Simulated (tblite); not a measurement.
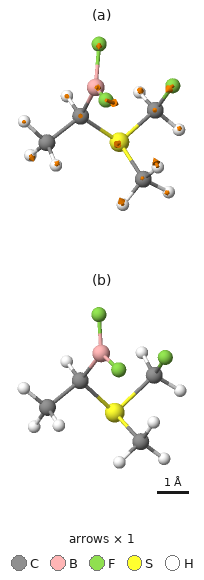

The structure of C$_{4}$H$_{9}$BF$_{3}$S (charge +1) before (top) and after (bottom) a relaxation, at one scale. The orange arrows give the displacements, at their true length.

The picture is a ball-and-stick view, seen at a tilt.

These are results of tblite, GFN2-xTB geometry optimisation, gas phase, not measurements. 

> Describe what moved and what it gained.

The atom that moves furthest after the best rigid fit is an F atom (0.64 Å). Largest moves by element: F 0.64 Å, H 0.39 Å, S 0.37 Å, B 0.23 Å, C 0.12 Å. Some distances before and after: B–F 1.479 → 1.297 Å, B–F 1.450 → 1.305 Å, C–S 1.754 → 1.848 Å, C–S 1.778 → 1.849 Å. Among the angles between lasting bonds that change: C–S–C 113.8° → 99.5°, C–S–C 111.1° → 99.4°, C–S–C 114.8° → 103.9°. After 76 geometry steps the energy has fallen by 177.8 kJ/mol. The run took 1.1 s on 1 thread of Intel(R) Xeon(R) Processor @ 2.70GHz, on a shared host.
